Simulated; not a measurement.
BSiN₂H₅: geometry relaxation

The run: geometry relaxation of BSiN₂H₅, SMILES N[SiH]1BN1. Method and program: HF/6-31G*, RHF.

The geometry comes from this level: PBE0-D4/def2-TZVP. Figures and captions count atoms from 1; the log counts them from 0 in places.

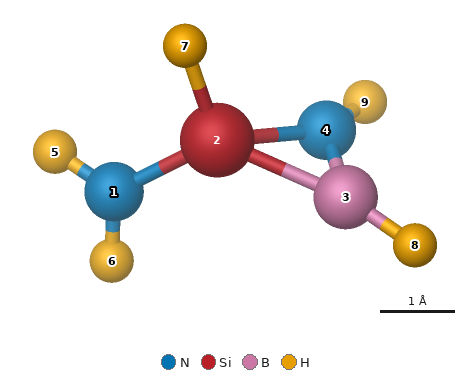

**Figure 1.** The structure as given in the input (ball-and-stick view, seen at a tilt; atoms are numbered from 1 in the order of the input). Bond lengths as drawn: B–H 1.19 Å, B–N 1.39 Å, B–Si 1.91 Å, H–N 1.01 Å, H–Si 1.48 Å and N–Si 1.70 to 1.75 Å.

## Input
```yaml
crystal:
  periodic: [false, false, false]
  atoms:
    - {symbol: N, position_ang: [-0.637800, 1.588100, 0.218200]}
    - {symbol: Si, position_ang: [0.258900, 0.175500, 0.530500]}
    - {symbol: B, position_ang: [-0.233900, -1.625800, 0.110200]}
    - {symbol: N, position_ang: [0.650500, -0.971600, -0.738400]}
    - {symbol: H, position_ang: [-0.221300, 2.503300, 0.212900]}
    - {symbol: H, position_ang: [-1.561800, 1.577300, -0.177300]}
    - {symbol: H, position_ang: [1.441200, 0.620900, 1.305200]}
    - {symbol: H, position_ang: [-0.741300, -2.702400, 0.114400]}
    - {symbol: H, position_ang: [1.134000, -1.211600, -1.592900]}
basis:
  gaussian:
    orbitals: "6-31G*"
hamiltonian:
  xc: hf
relax:
  f_tol: 0.002
output: {orbitals: {seedname: orbitals}}
```

Machine: 1 thread of Arm Neoverse V2, 24 GiB of memory available, shared host.

Launched with:
```bash
dft run input.yaml --threads 1 --pin off --max-ram 3480MiB --events-out events.jsonl --progress --plain --runs-dir runs
```

## What the program printed
```
The last accepted step is kept in runs//last_step.txt (removed where the run ends without a failure and the disk answers)
Functional definition: HF
  name "HF"
  exchange = exact_x
  correlation = 0
826 factors; integrals over basis functions are off by at most 4.0e-4 eV
mean field evaluation 1: about -11572.8446 eV, gradient 4.0e1 eV
mean field evaluation 2: about -11572.9087 eV, gradient 4.0e1 eV
mean field evaluation 4: about -11576.3998 eV, gradient 3.5e0 eV
mean field evaluation 8: about -11576.4459 eV, gradient 2.1e-4 eV
mean field -11576.44592788 eV, -425.4265410529 hartree, gradient 2.5e-5 eV, S^2 0.000000; 0 other end points of the search recorded, 0 dependent functions left out
the calculation of the forces begins
reference -11576.44592788 eV, -425.4265410529 hartree; 19, 19 occupied and 55, 55 virtual orbitals, 826 factors
relax step   1: F+E_penalty+E_count = -11576.44592788 eV  Δ(F+E_penalty+E_count) = +0.000e0 eV  max|allowed force component| = 5.326e-1 eV/Å  Δτ_max = 0.0000 Å  (33 SCF iters, accepted)
these checks for a lower state are left out or cut short: starts, cluster_reference, orbital_swaps, neighbouring_geometries, increment
826 factors; integrals over basis functions are off by at most 3.9e-4 eV
mean field evaluation 16: about -11576.4569 eV, gradient 1.7e-3 eV
mean field -11576.45690261 eV, -425.4269443668 hartree, gradient 2.0e-5 eV, S^2 0.000000; 0 other end points of the search recorded, 0 dependent functions left out
the calculation of the forces begins
reference -11576.45690261 eV, -425.4269443668 hartree; 19, 19 occupied and 55, 55 virtual orbitals, 826 factors
relax step   2: F+E_penalty+E_count = -11576.45690261 eV  Δ(F+E_penalty+E_count) = -1.097e-2 eV  max|allowed force component| = 1.502e-1 eV/Å  Δτ_max = 0.0193 Å  (34 SCF iters, accepted)
these checks for a lower state are left out or cut short: starts, cluster_reference, orbital_swaps, neighbouring_geometries, increment
826 factors; integrals over basis functions are off by at most 3.9e-4 eV
mean field -11576.45769709 eV, -425.4269735631 hartree, gradient 1.7e-5 eV, S^2 0.000000; 0 other end points of the search recorded, 0 dependent functions left out
the calculation of the forces begins
reference -11576.45769709 eV, -425.4269735631 hartree; 19, 19 occupied and 55, 55 virtual orbitals, 826 factors
relax step   3: F+E_penalty+E_count = -11576.45769709 eV  Δ(F+E_penalty+E_count) = -7.945e-4 eV  max|allowed force component| = 3.690e-2 eV/Å  Δτ_max = 0.0077 Å  (27 SCF iters, accepted)
these checks for a lower state are left out or cut short: starts, cluster_reference, orbital_swaps, neighbouring_geometries, increment
826 factors; integrals over basis functions are off by at most 3.9e-4 eV
mean field -11576.45777316 eV, -425.4269763589 hartree, gradient 2.4e-5 eV, S^2 0.000000; 0 other end points of the search recorded, 0 dependent functions left out
the calculation of the forces begins
reference -11576.45777316 eV, -425.4269763589 hartree; 19, 19 occupied and 55, 55 virtual orbitals, 826 factors
relax step   4: F+E_penalty+E_count = -11576.45777316 eV  Δ(F+E_penalty+E_count) = -7.608e-5 eV  max|allowed force component| = 1.382e-2 eV/Å  Δτ_max = 0.0014 Å  (26 SCF iters, accepted)
these checks for a lower state are left out or cut short: starts, cluster_reference, orbital_swaps, neighbouring_geometries, increment
826 factors; integrals over basis functions are off by at most 3.9e-4 eV
mean field evaluation 32: about -11576.4577 eV, gradient 1.4e-1 eV
mean field -11576.45779991 eV, -425.4269773419 hartree, gradient 2.4e-5 eV, S^2 0.000000; 0 other end points of the search recorded, 0 dependent functions left out
the calculation of the forces begins
reference -11576.45779991 eV, -425.4269773419 hartree; 19, 19 occupied and 55, 55 virtual orbitals, 826 factors
relax step   5: F+E_penalty+E_count = -11576.45779991 eV  Δ(F+E_penalty+E_count) = -2.675e-5 eV  max|allowed force component| = 1.017e-2 eV/Å  Δτ_max = 0.0019 Å  (26 SCF iters, accepted)
these checks for a lower state are left out or cut short: starts, cluster_reference, orbital_swaps, neighbouring_geometries, increment
826 factors; integrals over basis functions are off by at most 3.9e-4 eV
mean field -11576.45780859 eV, -425.4269776608 hartree, gradient 1.5e-5 eV, S^2 0.000000; 0 other end points of the search recorded, 0 dependent functions left out
the calculation of the forces begins
reference -11576.45780859 eV, -425.4269776608 hartree; 19, 19 occupied and 55, 55 virtual orbitals, 826 factors
relax step   6: F+E_penalty+E_count = -11576.45780859 eV  Δ(F+E_penalty+E_count) = -8.677e-6 eV  max|allowed force component| = 5.699e-3 eV/Å  Δτ_max = 0.0013 Å  (26 SCF iters, accepted)
these checks for a lower state are left out or cut short: starts, cluster_reference, orbital_swaps, neighbouring_geometries, increment
826 factors; integrals over basis functions are off by at most 3.9e-4 eV
mean field -11576.45781072 eV, -425.4269777390 hartree, gradient 2.5e-5 eV, S^2 0.000000; 0 other end points of the search recorded, 0 dependent functions left out
the calculation of the forces begins
reference -11576.45781072 eV, -425.4269777390 hartree; 19, 19 occupied and 55, 55 virtual orbitals, 826 factors
relax step   7: F+E_penalty+E_count = -11576.45781072 eV  Δ(F+E_penalty+E_count) = -2.128e-6 eV  max|allowed force component| = 1.398e-3 eV/Å  Δτ_max = 0.0007 Å  (24 SCF iters, accepted)
```

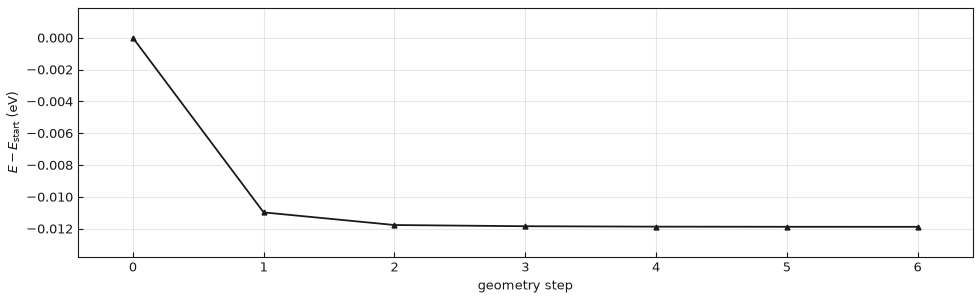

**Figure 2.** Progress of the relaxation, step by step (the first geometry is step 0 here and step 1 in the log).

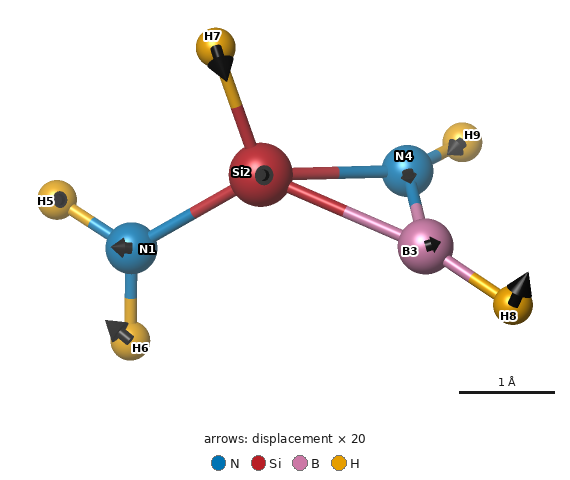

**Figure 3.** The starting structure with the displacements as black arrows, magnified 20 times (ball-and-stick view, seen at a tilt). The two geometries are laid on each other by the best rigid fit. H7 moves most after the best rigid fit: 0.021 Å. Largest moves by element: H 0.021 Å, N 0.011 Å, Si 0.011 Å, B 0.009 Å. Among the contacts that change: Si2–H7 1.482 → 1.471 Å, N1–H5 1.006 → 0.997 Å, N1–Si2 1.702 → 1.709 Å, Si2–N4 1.755 → 1.749 Å. After 6 geometry steps the energy has fallen by 0.012 eV. Largest force component: 0.53 eV/Å at the start, 0.0014 eV/Å at the end. (Atoms are counted from 1 in the order of the input.)

```
826 factors; integrals over basis functions are off by at most 3.9e-4 eV
mean field -11576.45781072 eV, -425.4269777390 hartree, gradient 2.5e-5 eV, S^2 0.000000; 1 other end points of the search recorded, 0 dependent functions left out
the calculation of the forces begins
reference -11576.45781072 eV, -425.4269777390 hartree; 19, 19 occupied and 55, 55 virtual orbitals, 826 factors
Total energy: -11576.45781072 eV, -425.4269777390 hartree
Atom 0 at    -0.639199     1.597740     0.223885 Å, force    -0.000224     0.000616     0.000057 eV/Å
Atom 1 at     0.260264     0.174822     0.519409 Å, force    -0.000338     0.000293     0.001398 eV/Å
Atom 2 at    -0.230247    -1.633227     0.108252 Å, force     0.001008     0.000573    -0.001094 eV/Å
Atom 3 at     0.644455    -0.973086    -0.742695 Å, force    -0.000116    -0.001273    -0.000413 eV/Å
Atom 4 at    -0.219394     2.501942     0.205378 Å, force    -0.000078    -0.000176    -0.000165 eV/Å
Atom 5 at    -1.552792     1.592312    -0.174545 Å, force     0.000235    -0.000138     0.000000 eV/Å
Atom 6 at     1.423200     0.610166     1.308576 Å, force    -0.000071     0.000011    -0.000140 eV/Å
Atom 7 at    -0.723389    -2.710369     0.121030 Å, force    -0.000171     0.000087     0.000197 eV/Å
Atom 8 at     1.125603    -1.206600    -1.586490 Å, force    -0.000243     0.000007     0.000159 eV/Å
Dipole moment:     0.018907     0.270525    -0.297153 e Å
```

## Trajectory as extended XYZ (Å, eV, eV/Å), 7 frames, from step=1 to step=7
```
9
Properties=species:S:1:pos:R:3:forces:R:3 step=1 energy=-11576.44593
N    -0.6378    1.5881    0.2182   -0.2906   0.5326  -0.1325
Si    0.2589    0.1755    0.5305    0.3723  -0.0527  -0.0597
B    -0.2339   -1.6258    0.1102    0.0259  -0.1918  -0.1277
N     0.6505   -0.9716   -0.7384    0.1232  -0.1486  -0.2713
H    -0.2213    2.5033    0.2129   -0.2087  -0.3801  -0.0165
H    -1.5618    1.5773   -0.1773    0.3990   0.0357   0.1655
H     1.4412    0.6209    1.3052   -0.2035  -0.0647  -0.0616
H    -0.7413   -2.7024    0.1144    0.0589   0.1266   0.0201
H     1.1340   -1.2116   -1.5929   -0.2765   0.1431   0.4836
9
Properties=species:S:1:pos:R:3:forces:R:3 step=2 energy=-11576.45690
N    -0.6373    1.5941    0.2192   -0.0661   0.1502  -0.0300
Si    0.2644    0.1779    0.5191    0.0833  -0.1229  -0.0139
B    -0.2284   -1.6288    0.1079   -0.0302  -0.0480  -0.0050
N     0.6487   -0.9744   -0.7446    0.0326   0.0218  -0.0136
H    -0.2244    2.5031    0.2103   -0.0349  -0.0595  -0.0055
H    -1.5550    1.5852   -0.1727    0.0661   0.0053   0.0236
H     1.4259    0.6138    1.3145   -0.0331  -0.0109  -0.0417
H    -0.7312   -2.7030    0.1204    0.0231   0.0257   0.0017
H     1.1257   -1.2143   -1.5914   -0.0407   0.0384   0.0844
9
Properties=species:S:1:pos:R:3:forces:R:3 step=3 energy=-11576.45770
N    -0.6375    1.5968    0.2203   -0.0140   0.0115   0.0079
Si    0.2609    0.1754    0.5199    0.0246  -0.0313  -0.0316
B    -0.2297   -1.6321    0.1074   -0.0016  -0.0080   0.0051
N     0.6468   -0.9738   -0.7428   -0.0260   0.0091   0.0369
H    -0.2222    2.5028    0.2094    0.0106   0.0110  -0.0013
H    -1.5527    1.5908   -0.1735   -0.0146   0.0007  -0.0076
H     1.4234    0.6119    1.3085    0.0046  -0.0005   0.0050
H    -0.7254   -2.7081    0.1207    0.0014   0.0014  -0.0018
H     1.1250   -1.2101   -1.5871    0.0150   0.0062  -0.0126
9
Properties=species:S:1:pos:R:3:forces:R:3 step=4 energy=-11576.45777
N    -0.6381    1.5976    0.2210   -0.0031  -0.0049   0.0071
Si    0.2609    0.1750    0.5193    0.0033  -0.0008  -0.0138
B    -0.2297   -1.6328    0.1077   -0.0047   0.0003   0.0073
N     0.6461   -0.9736   -0.7426   -0.0100  -0.0035   0.0087
H    -0.2216    2.5032    0.2083    0.0066   0.0032  -0.0010
H    -1.5532    1.5919   -0.1735   -0.0042  -0.0004  -0.0033
H     1.4234    0.6108    1.3085    0.0023   0.0012   0.0022
H    -0.7246   -2.7091    0.1208    0.0011  -0.0014  -0.0016
H     1.1253   -1.2093   -1.5867    0.0088   0.0064  -0.0056
9
Properties=species:S:1:pos:R:3:forces:R:3 step=5 energy=-11576.45780
N    -0.6385    1.5978    0.2222   -0.0024  -0.0025   0.0027
Si    0.2606    0.1749    0.5191   -0.0019   0.0066   0.0018
B    -0.2300   -1.6332    0.1080   -0.0023   0.0037   0.0054
N     0.6452   -0.9733   -0.7425    0.0001  -0.0102  -0.0083
H    -0.2205    2.5028    0.2068    0.0025  -0.0010  -0.0005
H    -1.5532    1.5923   -0.1737    0.0008  -0.0003  -0.0008
H     1.4233    0.6103    1.3085    0.0005   0.0004   0.0003
H    -0.7238   -2.7100    0.1208    0.0001  -0.0015  -0.0009
H     1.1255   -1.2080   -1.5864    0.0027   0.0047   0.0004
9
Properties=species:S:1:pos:R:3:forces:R:3 step=6 energy=-11576.45781
N    -0.6390    1.5978    0.2233   -0.0008  -0.0011   0.0008
Si    0.2604    0.1748    0.5192   -0.0018   0.0041   0.0034
B    -0.2302   -1.6333    0.1082    0.0006   0.0027   0.0001
N     0.6446   -0.9732   -0.7426    0.0009  -0.0057  -0.0049
H    -0.2197    2.5023    0.2059    0.0006  -0.0011  -0.0002
H    -1.5530    1.5925   -0.1741    0.0011  -0.0003  -0.0001
H     1.4232    0.6102    1.3085   -0.0003   0.0000  -0.0005
H    -0.7234   -2.7104    0.1209   -0.0004  -0.0005   0.0003
H     1.1256   -1.2071   -1.5864    0.0000   0.0019   0.0012
9
Properties=species:S:1:pos:R:3:forces:R:3 step=7 energy=-11576.45781
N    -0.6392    1.5977    0.2239   -0.0002   0.0006   0.0001
Si    0.2603    0.1748    0.5194   -0.0003   0.0003   0.0014
B    -0.2302   -1.6332    0.1083    0.0010   0.0006  -0.0011
N     0.6445   -0.9731   -0.7427   -0.0001  -0.0013  -0.0004
H    -0.2194    2.5019    0.2054   -0.0001  -0.0002  -0.0002
H    -1.5528    1.5923   -0.1745    0.0002  -0.0001   0.0000
H     1.4232    0.6102    1.3086   -0.0001   0.0000  -0.0001
H    -0.7234   -2.7104    0.1210   -0.0002   0.0001   0.0002
H     1.1256   -1.2066   -1.5865   -0.0002   0.0000   0.0002
```

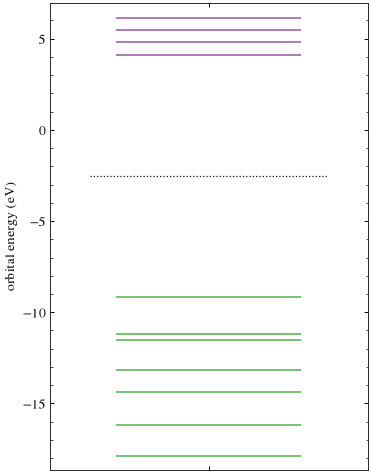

**Figure 4.** Orbital energies near the frontier; the dotted line parts filled from empty levels, and levels within 0.02 eV of each other stand side by side. Highest filled −9.16 eV, lowest empty 4.10 eV, 13.26 eV apart.

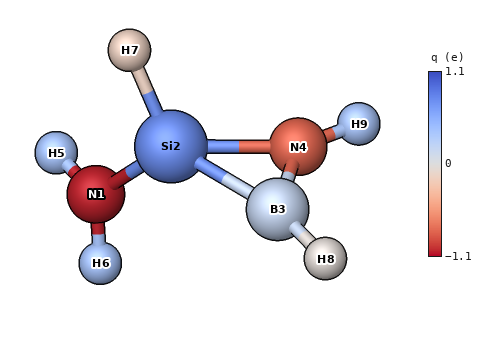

**Figure 5.** Mulliken charges, as the colour of each atom (ball-and-stick view, seen at a tilt; atoms are numbered from 1 in the order of the input; Mulliken charges depend strongly on the basis). By element: N −1.04 to −0.80, Si +0.75, B +0.18 and H −0.15 to +0.37 e.

## Summary

- outcome: converged
- total energy: −425.426978 hartree
- basis functions: 74
- largest force: 0.002 eV/Å
- SCF solution under orbital rotations: stable
- HOMO: −9.16 eV
- LUMO: 4.10 eV
- dipole moment: 1.93 D
- wall time: 11 s
- peak memory: 0.15 GiB
